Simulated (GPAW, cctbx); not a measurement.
# KVF₃: does the functional change the density? PBE, LDA and RPBE

KVF₃, cubic, space group Pm3̄m (No. 221); a = 4.168 Å. The same cell was run with PBE, LDA and RPBE in GPAW, and the bars show how far three structure factors of the conventional cell lie from those by PBE. The cell and the atoms were relaxed with PBE first. The run is spin-polarised and started ferromagnetic. Core electrons are frozen as in free atoms.

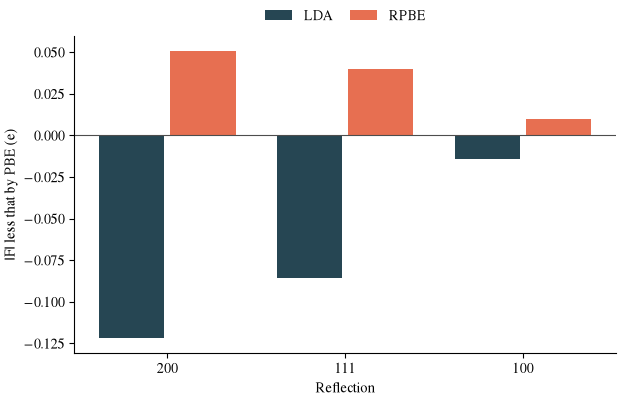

```
functional  F(200) (e)  F(111) (e)  F(100) (e)
       PBE      46.766      16.903      11.938
       LDA      46.644      16.817      11.924
      RPBE      46.817      16.943      11.948
```

The largest difference is −0.122 e, by LDA on 200. For comparison, bonding itself changes |F| of 200 by 0.562 e with PBE, so the choice of functional is a small correction to it. Whether KVF₃ takes this structure at room conditions isn't tested here.

Unless a measurement is named, the values are calculated.

Measured cost of the runs behind these results (KVF3), on shared hosts:

| program | run | level | atoms | k-mesh | cutoff | hardware | runs | wall time |
| --- | --- | --- | --- | --- | --- | --- | --- | --- |
| GPAW | SCF and density | PBE, spin-polarised | 5 | 5×5×5 | 550 eV | 4 MPI ranks of Intel Xeon at 2.60GHz (Ice Lake) | 1 | 12 s |
| cctbx | structure factors | – | – | – | – | 1 thread of Intel Xeon at 2.60GHz (Ice Lake) | 3 | 0.24 to 0.26 s each |
| GPAW | SCF and density | LDA, spin-polarised | 5 | 5×5×5 | 550 eV | 4 MPI ranks of Intel Xeon at 2.60GHz (Ice Lake) | 1 | 11 s |
| GPAW | SCF and density | RPBE, spin-polarised | 5 | 5×5×5 | 550 eV | 4 MPI ranks of Intel Xeon at 2.60GHz (Ice Lake) | 1 | 13 s |

Each time is that of one step. Some steps read the files of earlier runs, which need not all be listed here.
